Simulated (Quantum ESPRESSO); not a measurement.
# The band structure of InBi

A single layer of InBi with a hexagonal cell, 0.9 Å from its lowest to its highest nuclei; a = 4.812 Å in the plane. These bands were computed with PBE in Quantum ESPRESSO (a plane-wave cutoff of 1088 eV). Dots are the computed points. Zero is the top of the valence band.

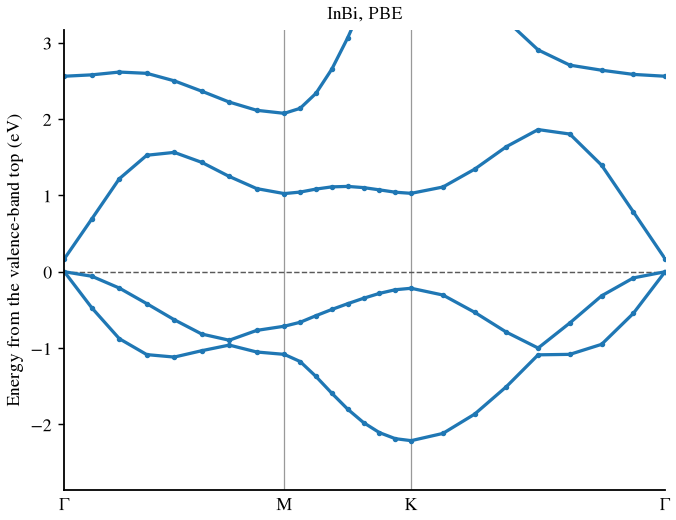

**Where on the path is the highest filled state?** At Γ.

**Where does the lowest empty state lie?** At Γ.

**Is the gap on this path direct, and how large is it?** Direct, 0.17 eV.

Spin–orbit coupling is left out.

Measured cost of this study's runs, whether or not they are used above (Quantum ESPRESSO's pw.x, PBE, InBi, 2 atoms, cutoff 80 Ry), all on 4 MPI ranks of Arm Neoverse V2, shared host:

| run | k-mesh | wall time |
| --- | --- | --- |
| SCF | 9×9×1 | 33 s |
| bands at fixed density | – | 17 s |

Each time is that of one step. Some steps read the files of earlier runs, which need not all be listed here.

[This study's Quantum ESPRESSO runs used version 7.5.]
